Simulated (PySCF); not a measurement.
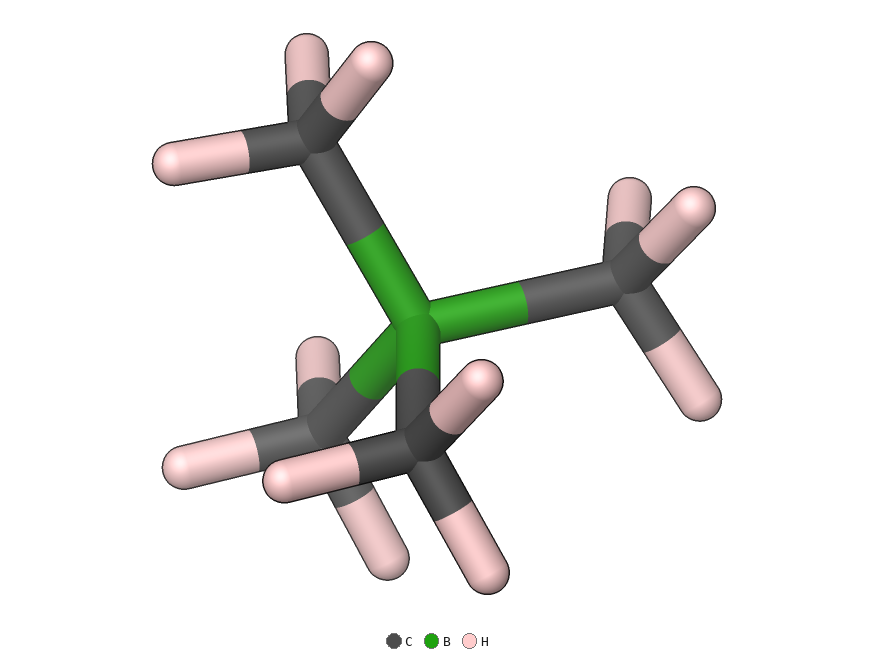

State: charge −1, singlet. The geometry was computed by an optimisation with GFN2-xTB. No frequency run is at hand to confirm it as a minimum. Method: CAM-B3LYP/def2-SVPD, gas phase (PySCF 2.14.0).

What does the calculation give?

The species is C4H12B(-) (`C[B-](C)(C)C`).
- HOMO energy (Kohn–Sham orbital): −3.57 eV
- mean static polarisability: 82.3 bohr³

The geometry is semi-empirical. Around B such bond lengths and angles can be off by a tenth of an ångström or more and by several degrees, and values that hang on the shape move with them.

The TDDFT CAM-B3LYP/def2-SVPD run behind this (17 atoms in its input) took 29 s of wall time on one thread (processor not recorded).
